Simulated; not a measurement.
# 1 ML Cr on Nb(001), 1 substrate layers: which magnetic order is lowest

Aim: find out whether 1 ML Cr on Nb(001), 1 substrate layers carries moments, and which collinear order costs least.

Program: an electronic-structure code. Level of theory: PBE; plane-wave spin-polarised DFT, collinear, PAW, self-consistent single point; PAW set soft_1. Results are calculated unless marked as measured.

### 1. The structure

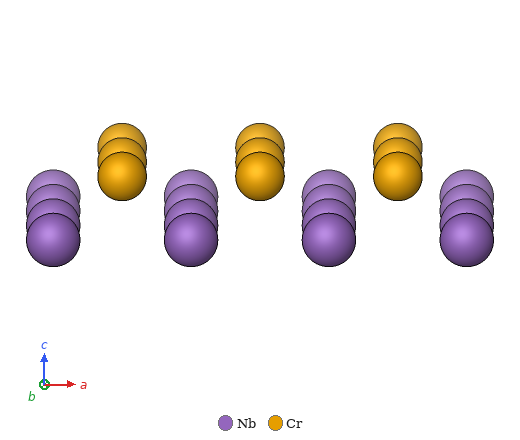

The starting structure, seen nearly edge on (niobium purple, chromium orange). 3×3×1 cells are drawn. Some periodic images of atoms are drawn too.

The cell holds 2 atoms: 1 Nb and 1 Cr. Its edges and angles: a = 3.328 Å, b = 3.328 Å, c = 15.366 Å, α = 90.0°, β = 90.0°, γ = 90.0°. pseudomorphic film on a typed substrate lattice, hard-sphere layer spacings, unrelaxed, 14 A of vacuum. Vacuum lies along c.

### 2. Start 1: ferro +

The first start has every moment pointing the same way.

input.yaml reads:

```yaml
crystal:
  lattice:
    - [3.3279, 0.0, 0.0]
    - [0.0, 3.3279, 0.0]
    - [0.0, 0.0, 15.366202]
  atoms:
    - { symbol: Nb, position: [0.0, 0.0, 0.455545] }
    - { symbol: Cr, position: [0.5, 0.5, 0.544455], spin: 2.5 }
magnetization:
  spin_polarized: true
kpoints:
  mp_grid: { grid: [12, 12, 1] }
hamiltonian:
  xc: pbe
  pseudopotentials: { kind: paw, paw: { folder: soft_1 } }
scf:
  occupations: { method: fermi_dirac, width: 0.1 }
  lower_state_search: "off"
checkpoint:
  write: ground.run
  compress: false
  write_wavefunctions: false
  write_every: 100000
```

On the command line:

```sh
$ dft run input.yaml --threads 4 --pin off --max-ram 8192MiB --backend cpu --events-out ev --progress --plain --runs-dir out
```

Numbers of over 12 decimals in the logs are rounded to 6 here.

Output:

```text
Engine: dft, aarch64-unknown-linux-gnu
Pseudopotentials: kind: paw
Pseudopotential: Nb, paw, valence charge 13, recommended cutoff 420 eV (normal), soft_1/Nb.paw
Pseudopotential: Cr, paw, valence charge 14, recommended cutoff 420 eV (normal), soft_1/Cr.paw
Functional definition: PBE
  parameter kappa = 0.804
  parameter beta = 0.066725
  exchange = pbe_x(kappa = kappa, mu = beta*pi^2/3)
  correlation = pbe_c(beta = beta)
Crystal: 2 atoms, lattice volume = 170.179 Å³
Basis set: ecut = 420 eV, 3371 PW (Γ)
Bands: 19, of which v1, the nominal top of the filled ones, is band 14 counted from 1 (13 counted from 0)
Symmetry: 8 space group operations
Space group: P4mm (ITA 99), of the structure as read, at distance tolerance 5.5e-5 Å
Magnetic group: BNS 99.163 (UNI 823), of the structure as read, at distance tolerance 5.5e-5 Å
k-points: 28 of 144
Non-local potential: Nb, projectors of the file, l = 0: 3, l = 1: 2, l = 2: 2, l = 3: 1
Non-local potential: Cr, projectors of the file, l = 0: 3, l = 1: 2, l = 2: 3, l = 3: 1
PAW form: soft (Blöchl's): semilocal exchange-correlation on the pseudo side does not see the compensation charge
PAW one-centre angular grid: Nb, 590 points (default); XC on 64 Gauss nodes
PAW one-centre angular grid: Cr, 590 points (default); XC on 64 Gauss nodes
Initial density: superposition of atomic densities (neutral atoms: chi_scale 0, normalization atom)
Starting moments: Σ|m| = 2.5 μB on 1 of 2 sites
Initial wavefunctions: pseudopotential atomic-orbital guess
Functional: x = pbe(κ = 0.804, μ = 0.219515), c = pbe(β = 0.066725)
SCF iter   1: F=—  HF=-7928.156428 eV  |F-HF|=—  |Δ(HF+E_count)|=         —  Δρ=6.19e-2 (↑6.19e-2 ↓2.04e-2)  dr2=1.27e1  dr2_m=1.14e0  M=1.387 μB ∫|m|=2.206 μB  β_m=0.30  ethr=3.10e-3  ⟨swp⟩=6.9  Hψ=5382  notcnv=0
preconditioner: auto → LDOS  [metal: Δε(μ)=0.015 eV  Ē_g=3.459 eV  σ=0.100 eV  W_gap=0.04  n_scr=20 (ndim 8)  ℏωp=9.4 eV  f_vac=0.623  D(μ)=3.04/eV (n_scr^D=8)]
spin=Collinear: LDOS preconditioning applied to the charge; magnetization (m = ρ↑ − ρ↓) channel mixes plain (no charge-response kernel on spin).
SCF iter   2: F=—  HF=-7926.360514 eV  |F-HF|=—  |Δ(HF+E_count)|=    1.80e0  Δρ=1.91e-2 (↑1.91e-2 ↓1.33e-2)  dr2=1.96e0  dr2_m=1.73e-1  M=1.508 μB ∫|m|=2.760 μB  β_m=0.30  ethr=3.10e-3  ⟨swp⟩=2.4  Hψ=2559  notcnv=0
SCF iter   3: F=—  HF=-7926.043067 eV  |F-HF|=—  |Δ(HF+E_count)|=   3.17e-1  Δρ=1.09e-2 (↑1.09e-2 ↓9.44e-3)  dr2=8.26e-1  dr2_m=6.25e-2  M=1.533 μB ∫|m|=3.048 μB  β_m=1.00  ethr=3.10e-3  ⟨swp⟩=2.0  Hψ=1748  notcnv=0
SCF iter   4: F=—  HF=-7926.105837 eV  |F-HF|=—  |Δ(HF+E_count)|=   6.28e-2  Δρ=8.56e-3 (↑3.78e-3 ↓8.56e-3)  dr2=1.87e-1  dr2_m=4.22e-2  M=1.359 μB ∫|m|=3.599 μB  β_m=1.00  ethr=3.06e-3  ⟨swp⟩=2.6  Hψ=1865  notcnv=0
SCF iter   5: F=—  HF=-7926.160496 eV  |F-HF|=—  |Δ(HF+E_count)|=   5.47e-2  Δρ=6.66e-3 (↑6.66e-3 ↓4.27e-3)  dr2=2.88e-2  dr2_m=3.94e-2  M=1.255 μB ∫|m|=4.045 μB  β_m=1.00  ethr=6.93e-4  ⟨swp⟩=2.0  Hψ=1510  notcnv=0
SCF iter   6: F=—  HF=-7926.205088 eV  |F-HF|=—  |Δ(HF+E_count)|=   4.46e-2  Δρ=2.81e-3 (↑2.58e-3 ↓2.81e-3)  dr2=4.60e-3  dr2_m=1.07e-2  M=1.161 μB ∫|m|=4.310 μB  β_m=1.00  ethr=1.07e-4  ⟨swp⟩=2.3  Hψ=1919  notcnv=0
SCF iter   7: F=—  HF=-7926.226863 eV  |F-HF|=—  |Δ(HF+E_count)|=   2.18e-2  Δρ=2.96e-3 (↑2.96e-3 ↓1.77e-3)  dr2=5.83e-3  dr2_m=8.05e-3  M=1.138 μB ∫|m|=4.500 μB  β_m=0.30  ethr=1.70e-5  ⟨swp⟩=2.1  Hψ=1529  notcnv=0
Mixer restart at iter 7: flushing history
spin-set hold released at iteration 7 (site moments contracting): the magnetisation degrees of freedom join the quasi-Newton model from the next iteration; the mixer history was flushed
SCF iter   8: F=—  HF=-7926.242608 eV  |F-HF|=—  |Δ(HF+E_count)|=   1.57e-2  Δρ=2.64e-3 (↑2.64e-3 ↓1.97e-3)  dr2=2.63e-3  dr2_m=7.88e-3  M=1.139 μB ∫|m|=4.551 μB  β_m=0.55  ethr=1.70e-5  ⟨swp⟩=1.8  Hψ=1236  notcnv=0
SCF iter   9: F=—  HF=-7926.266299 eV  |F-HF|=—  |Δ(HF+E_count)|=   2.37e-2  Δρ=2.38e-3 (↑2.38e-3 ↓1.25e-3)  dr2=3.04e-3  dr2_m=5.01e-3  M=1.148 μB ∫|m|=4.754 μB  β_m=0.82  ethr=9.75e-6  ⟨swp⟩=2.1  Hψ=2035  notcnv=0
SCF iter  10: F=—  HF=-7926.268848 eV  |F-HF|=—  |Δ(HF+E_count)|=   2.55e-3  Δρ=5.03e-4 (↑4.51e-4 ↓5.03e-4)  dr2=1.73e-3  dr2_m=4.55e-5  M=1.145 μB ∫|m|=4.864 μB  β_m=0.83  ethr=9.75e-6  ⟨swp⟩=2.4  Hψ=2141  notcnv=0
SCF iter  11: F=—  HF=-7926.269018 eV  |F-HF|=—  |Δ(HF+E_count)|=   1.69e-4  Δρ=1.44e-4 (↑5.99e-5 ↓1.44e-4)  dr2=5.62e-5  dr2_m=8.04e-6  M=1.147 μB ∫|m|=4.879 μB  β_m=0.89  ethr=6.39e-6  ⟨swp⟩=1.2  Hψ=1084  notcnv=0
SCF iter  12: F=—  HF=-7926.269028 eV  |F-HF|=—  |Δ(HF+E_count)|=   1.01e-5  Δρ=2.65e-5 (↑2.65e-5 ↓1.98e-5)  dr2=2.28e-6  dr2_m=4.67e-7  M=1.148 μB ∫|m|=4.889 μB  β_m=0.79  ethr=2.08e-7  ⟨swp⟩=2.1  Hψ=1446  notcnv=0
SCF iter  13: F=—  HF=-7926.269028 eV  |F-HF|=—  |Δ(HF+E_count)|=   2.73e-7  Δρ=1.01e-5 (↑1.01e-5 ↓6.49e-6)  dr2=1.23e-7  dr2_m=8.41e-8  M=1.148 μB ∫|m|=4.890 μB  β_m=0.90  ethr=8.44e-9  ⟨swp⟩=2.4  Hψ=1872  notcnv=0
SCF iter  14: F=—  HF=-7926.269028 eV  |F-HF|=—  |Δ(HF+E_count)|=   2.26e-7  Δρ=7.46e-6 (↑7.46e-6 ↓2.40e-6)  dr2=1.35e-7  dr2_m=2.13e-8  M=1.148 μB ∫|m|=4.890 μB  β_m=0.82  ethr=3.70e-10  ⟨swp⟩=2.9  Hψ=2198  notcnv=0
SCF iter  15: F=-7926.269028 eV  HF=-7926.269028 eV  |F-HF|=4.35e-8  |Δ(HF+E_count)|=   1.80e-9  Δρ=4.02e-6 (↑4.02e-6 ↓9.77e-7)  dr2=4.65e-8  dr2_m=5.53e-9  M=1.148 μB ∫|m|=4.890 μB  ethr=3.70e-10  ⟨swp⟩=1.0  Hψ=2427  notcnv=0
SCF 1 converged in 15 iterations: F = -7926.269028 eV  dr2 = 4.65e-8
  greatest PAW one-centre occupation: 1.000 electrons in one spin orbital (limit 2), on the Cr atom at site 1 (counted from 0), in its partial waves of l = 0
SCF converged after 15 iterations
Magnetization: 1.1479 μB (14.0740 up, 12.9260 down)
Absolute magnetization: 4.8896 μB (∫|ρ↑−ρ↓|, with the PAW one-centre terms)
Spin contamination: 1.3942 ħ² per cell (⟨S²⟩ above its minimum at these occupations)
Per-site moments (μB) at R_I (Å): [(-1.152569, 1.122424), (2.755018, 1.122424)]
Free energy (F): -7926.269028 eV
Harris-Foulkes:  -7926.269028 eV  (|F-HF|=4.35e-8)
Internal energy: -7926.175249 eV  (E = F + TS)
E sigma→0 (E₀):  -7926.222138 eV
Entropy (-TS):   -0.093779 eV (-46.890 meV/atom)
Fermi energy:    0.324436 eV
--- Per-component energies (eV) ---
  E_band       = -699.923727
  E_kinetic    = 665.179242
  E_local      = -12566.809738  (includes V_loc(G=0)·N_el)
  E_nonlocal   = 144.887486
  E_hartree    = 5895.299771
  E_xc         = -274.703862
  E_vxc        = -338.707500  (∫ρ·V_xc dr)
  E_paw        = -4305.680881  (= ΣΔE_a)
  E_vpaw       = -395.064453  (= ΣTr[D̂ρ^β])
  E_aug_tail   = 0.000905  (compensation charges beyond the density's cutoff)
  E_ewald      = 2515.651829
  E_smearing   = -0.093779  (= −TS)
  E_closure    = -0.000000  (closes the sum)
  Σ components = -7926.269028   (vs F -7926.269028, Δ=0.00e0)
```

Elapsed: 6.7 s, on 4 threads of Arm Neoverse V1, shared host; peak memory 0.46 GiB.

Reading the cycles: dr2 is the Hartree energy of the density residual (eV), the measure of convergence; HF is the Harris–Foulkes estimate of the energy, which meets the free energy F at convergence.

Site moment by atom:

```csv
atom,site moment (μB)
Nb1,-1.15
Cr2,2.76
```

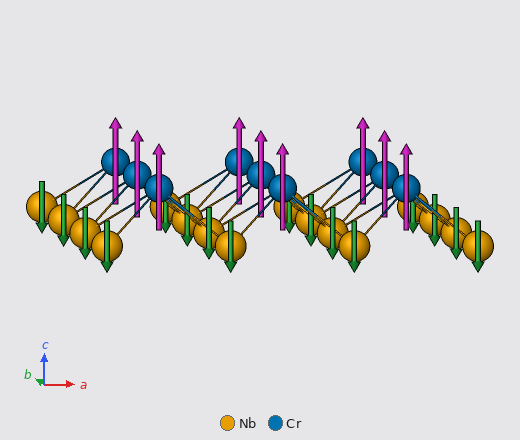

Site moment as arrows, the longest 2.76 μB. Up and down stand for the sign. Arrows give size and sign along the axis of quantisation, drawn up and down the page. Each arrow also spans its atom, so small moments look longer than they are. The two directions have two colours. 3×3×1 cells are drawn. Some periodic images of atoms are drawn too.

The run ends ferrimagnetic, with moments up to 2.76 μB.

### 3. Start 2: antiferro q=(1/2,1/2,0) +−

Wavevectors q are in fractions of the reciprocal vectors of the first cell as typed.

Now an order with opposed moments, at the same cutoff and smearing.

This order needs a doubled cell of 4 atoms.

input.yaml, the sections that differ from step 2:

```yaml
crystal:
  lattice:
    - [6.6558, 0.0, 0.0]
    - [3.3279, 3.3279, 0.0]
    - [0.0, 0.0, 15.366202]
  atoms:
    - { symbol: Nb, position: [0.0, 0.0, 0.455545] }
    - { symbol: Nb, position: [0.5, 0.0, 0.455545] }
    - { symbol: Cr, position: [0.0, 0.5, 0.544455], spin: 2.5 }
    - { symbol: Cr, position: [0.5, 0.5, 0.544455], spin: -2.5 }
kpoints:
  mp_grid: { grid: [6, 12, 1] }
# magnetization, hamiltonian, scf, checkpoint: as in step 2
```

Output:

```text
[...]
Crystal: 4 atoms, lattice volume = 340.359 Å³
Basis set: ecut = 420 eV, 6635 PW (Γ)
Bands: 36, of which v1, the nominal top of the filled ones, is band 27 counted from 1 (26 counted from 0)
[... 1 set-up line left out ...]
[...]
k-points: 16 of 72
[...]
Starting moments: Σ|m| = 5 μB on 2 of 4 sites
Starting magnetic order: antiferromagnet; a translation exchanges its spin sublattices: spin-degenerate at every k-point
[...]
the translation (0.5, 0, 0) carries every atom to within crystal.symmetry.tolerance of an atom of its element with the starting moment reversed, but both spin channels are solved: the dense FFT box has an odd point count along it
SCF iter   1: F=—  HF=-15856.180737 eV  |F-HF|=—  |Δ(HF+E_count)|=         —  Δρ=4.82e-2 (↑4.82e-2 ↓4.82e-2)  dr2=2.76e1  dr2_m=2.57e0  M=-0.000 μB ∫|m|=3.858 μB  β_m=0.30  ethr=3.10e-3  ⟨swp⟩=7.8  Hψ=5230  notcnv=0
[...]
SCF iter  16: F=-15851.939231 eV  HF=-15851.939231 eV  |F-HF|=1.06e-8  |Δ(HF+E_count)|=   1.21e-8  Δρ=1.11e-6 (↑8.01e-7 ↓1.11e-6)  dr2=1.68e-8  dr2_m=1.10e-9  M=0.000 μB ∫|m|=6.065 μB  ethr=1.85e-10  ⟨swp⟩=2.7  Hψ=2280  notcnv=0
SCF 1 converged in 16 iterations: F = -15851.939231 eV  dr2 = 1.68e-8
[...]
SCF converged after 16 iterations
Magnetization: 0.0001 μB (27.0001 up, 26.9999 down)
Absolute magnetization: 6.0835 μB (∫|ρ↑−ρ↓|, with the PAW one-centre terms)
[...]
Per-site moments (μB) at R_I (Å): [(5.4121401968388173e-5, 1.122424), (5.4121401967968364e-5, 1.122424), (2.396864, 1.122424), (-2.396946, 1.122424)]
Free energy (F): -15851.939231 eV
[...]
Internal energy: -15851.655463 eV  (E = F + TS)
E sigma→0 (E₀):  -15851.797347 eV
Entropy (-TS):   -0.283768 eV (-70.942 meV/atom)
Fermi energy:    0.213141 eV
[...]
```

Run time: 12 s. Hardware: 4 threads; peak memory 0.76 GiB; 47 s of CPU time.

Site moment by atom:

```csv
atom,site moment (μB)
Nb1,0.00
Nb2,0.00
Cr3,2.40
Cr4,-2.40
```

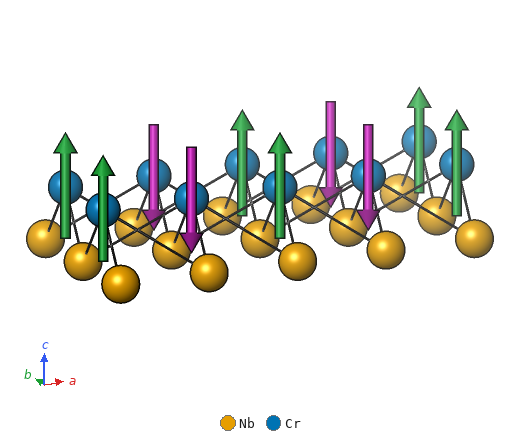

Site moment as arrows, the longest 2.40 μB. Up and down stand for the sign. Arrows give size and sign along the axis of quantisation, drawn up and down the page. The two directions have two colours. 2×2×1 cells are drawn. Some periodic images of atoms are drawn too.

The run ends antiferromagnetic, with moments up to 2.40 μB, 150 meV an atom above the first run in free energy.

### 4. Start 3: antiferro q=(0,1/2,0) +−

The density is converged from the given moments; the state reached depends on that start.

The cell is doubled to 4 atoms to hold this order.

This run holds the same structure in another cell (a 6.656 → 3.328 Å, b 4.706 → 6.656 Å, γ 45.0 → 90.0°).

input.yaml, the sections that differ from step 3:

```yaml
crystal:
  lattice:
    - [3.3279, 0.0, 0.0]
    - [0.0, 6.6558, 0.0]
    - [0.0, 0.0, 15.366202]
  atoms:
    - { symbol: Nb, position: [0.0, 0.0, 0.455545] }
    - { symbol: Nb, position: [0.0, 0.5, 0.455545] }
    - { symbol: Cr, position: [0.5, 0.25, 0.544455], spin: 2.5 }
    - { symbol: Cr, position: [0.5, 0.75, 0.544455], spin: -2.5 }
kpoints:
  mp_grid: { grid: [12, 6, 1] }
# magnetization, hamiltonian, scf, checkpoint: as in step 3
```

Output:

```text
[...]
Crystal: 4 atoms, lattice volume = 340.359 Å³
Basis set: ecut = 420 eV, 6667 PW (Γ)
Bands: 36, of which v1, the nominal top of the filled ones, is band 27 counted from 1 (26 counted from 0)
Symmetry: 4 space group operations
[...]
k-points: 28 of 72
[...]
Starting moments: Σ|m| = 5 μB on 2 of 4 sites
[...]
Absolute magnetization: 6.4059 μB (∫|ρ↑−ρ↓|, with the PAW one-centre terms)
[...]
Per-site moments (μB) at R_I (Å): [(-8.59945128977898e-6, 1.122424), (-8.599451289968574e-6, 1.122424), (2.553974, 1.122424), (-2.553970, 1.122424)]
Free energy (F): -15851.850664 eV
[...]
Internal energy: -15851.528230 eV  (E = F + TS)
E sigma→0 (E₀):  -15851.689447 eV
Entropy (-TS):   -0.322434 eV (-80.608 meV/atom)
Fermi energy:    0.131601 eV
[...]
[key lines of the parts left out:]
SCF converged after 16 iterations
Magnetization: -0.0000 μB (27.0000 up, 27.0000 down)
```

Run time: 21 s. Hardware: 4 threads; peak memory 0.89 GiB.

Site moment by atom:

```csv
atom,site moment (μB)
Nb1,0.00
Nb2,0.00
Cr3,2.55
Cr4,-2.55
```

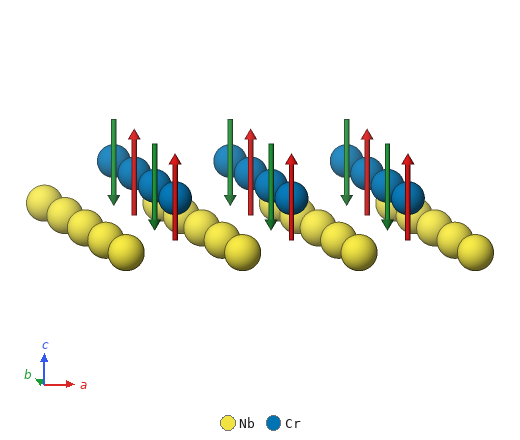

Site moment as arrows, the longest 2.55 μB. Up and down stand for the sign. Arrows give size and sign along the axis of quantisation, drawn up and down the page. The two directions have two colours. 3×2×1 cells are drawn. Some periodic images of atoms are drawn too.

The run ends antiferromagnetic, with moments up to 2.55 μB, 172 meV an atom above the first run in free energy.

### 5. Ranking

Lowest of the starts tried; no proof of the ground state. Ranking, by row:

```csv
typed order,final state,order kept,energy over the lowest (meV an atom),energy (meV a magnetic atom),largest moment (μB),net moment (μB a cell),atoms
ferro +,ferrimagnetic,yes,0,0,2.755,1.148,2
"antiferro q=(1/2,1/2,0) +-",antiferromagnetic,yes,149.7,299.4,2.397,0,4
"antiferro q=(0,1/2,0) +-",antiferromagnetic,yes,171.8,343.7,2.554,0,4
```

### 6. Results

| Item | Value |
| --- | --- |
| lowest state found | ferrimagnetic (typed ferro +) |
| largest site moment in that state | 2.76 μB |
| net moment a cell in that state | 1.15 μB |
| next state | antiferromagnetic, 299 meV a magnetic atom higher |

Of the runs that finished, the ferrimagnetic state from the start «ferro +» lies lowest, with moments up to 2.76 μB, 299 meV a magnetic atom below the next, an antiferromagnetic state. The moment on Cr2 and its copies runs from 2.40 to 2.76 μB over the orders, a modest change.

**Limits.** Only free energies at a smearing of 0.1 eV are compared; with states at the Fermi level the differences shift at zero width. Only the starts of this study were tried; further patterns, canted and longer-period orders are not in the ranking. The self-consistent state leaves out spin–orbit coupling, though moments sit on 4d or 5d atoms. The program's own search for lower states was off in the run that this rests on.

[Logs and program files are shortened in this print: banners, set-up blocks, solver, clock and traceback lines can be left out without a mark of their own.]

[Logs are printed without paths, hosts, clocks, repeated set-up lines and the standing remarks that a program may print on its own settings, such as how far it seeks lower states.]

[Hosts, paths, dates, database ids (printed as entryN), source tags and the programs' standing remarks are cut or masked in the printed files.]

[Where a cell is said to come from a database of computed structures, the database is the Materials Project.]
